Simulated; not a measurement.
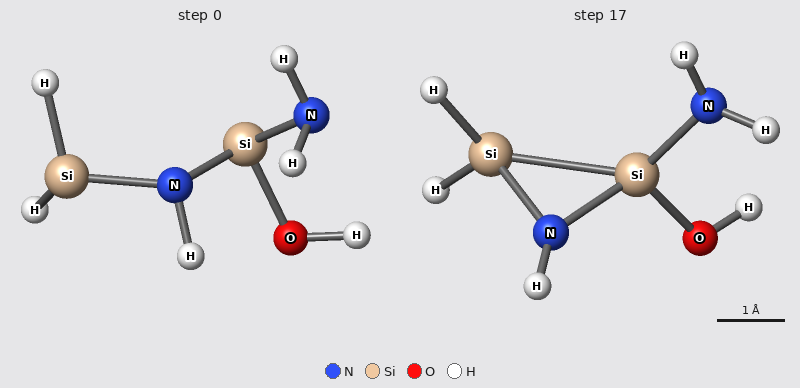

The structure of Si$_{2}$N$_{2}$H$_{6}$O before (left) and after (right) a relaxation, at one scale.

The picture is a ball-and-stick view, seen from a free direction.

The run was meant to prepare an end point of a later path (inversion) calculation, from a guessed geometry; whether the relaxed structure still is that end point isn't judged here.

Method: RKS PBE0-D4/def2-SVP. Settings: no spin polarisation; force threshold 0.015 eV/Å; at most 40 steps.

Question: Summarise the run.

Answer: Over 15 accepted moves (17 points after the start) the energy falls by 5.659 eV. Largest force component: 10 eV/Å at the start, 0.011 eV/Å at the end. The line search rejected the trial steps at points 13, 15 of the run, counted from 0. The largest moves after the best rigid fit, 1.25 Å, are those of H atoms. Largest moves by element: H 1.25 Å, N 0.85 Å, Si 0.77 Å, O 0.15 Å. Among the contacts that change: Si–Si 2.860 → 2.237 Å, N–Si 1.542 → 1.718 Å, N–Si 1.635 → 1.770 Å, H–N 1.097 → 1.014 Å. New bonds form: Si–Si (2.86 → 2.24 Å). Bond angles that change, for instance: Si–N–Si 128.3° → 79.7°, Si–N–H 104.9° → 142.4°, N–Si–N 92.7° → 125.2°.

Cost: the PBE0-D4/def2-SVP relaxation behind this (11 atoms in its input) needed 30 s of wall time on 2 threads of Intel Xeon 6975P-C (Granite Rapids), with a peak memory of 0.26 GiB. Command: `dft run input.yaml --threads 2 --pin off --max-ram 3072MiB --backend cpu --events-out ev --progress --plain --runs-dir out`. The host was shared, so the time is rough. The program was a development build.
